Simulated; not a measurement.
# States layer by layer in two layers of 1T-VSeTe

The density of states of two layers of 1T-VSeTe, projected onto the atoms of each layer (LDA, 24 × 24 k-points in the plane). Symbols along the top name the layers, the dashed line is the Fermi level. The brightest or darkest 1 % of values share one colour.

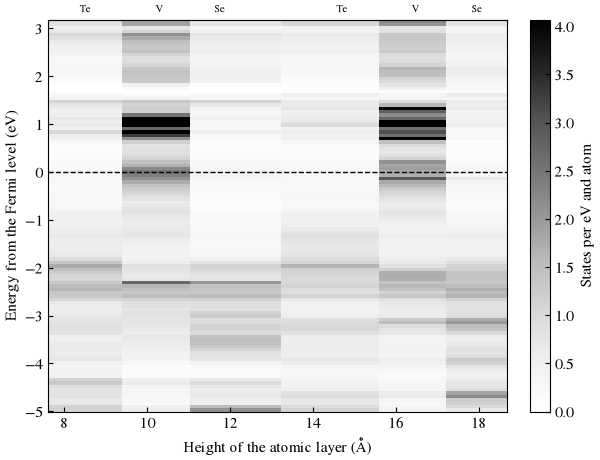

Within 1 eV of the Fermi level the V layers at 10.3 and 16.5 Å have the most states, 1.74 per eV and atom, and the Se layer at 11.7 Å the fewest, 0.23. Only some of the empty bands were computed, so the map stops below the last of them and may lack states near its top. Spin–orbit coupling is left out. Whether such a sheet can be made isn't tested here.

Run time: 2.9 min on 4 threads of Arm Neoverse V2, shared host (SCF and DOS, LDA, spin-polarised, VTeSe, 6 atoms, k-mesh 24×24×1, cutoff 420 eV).
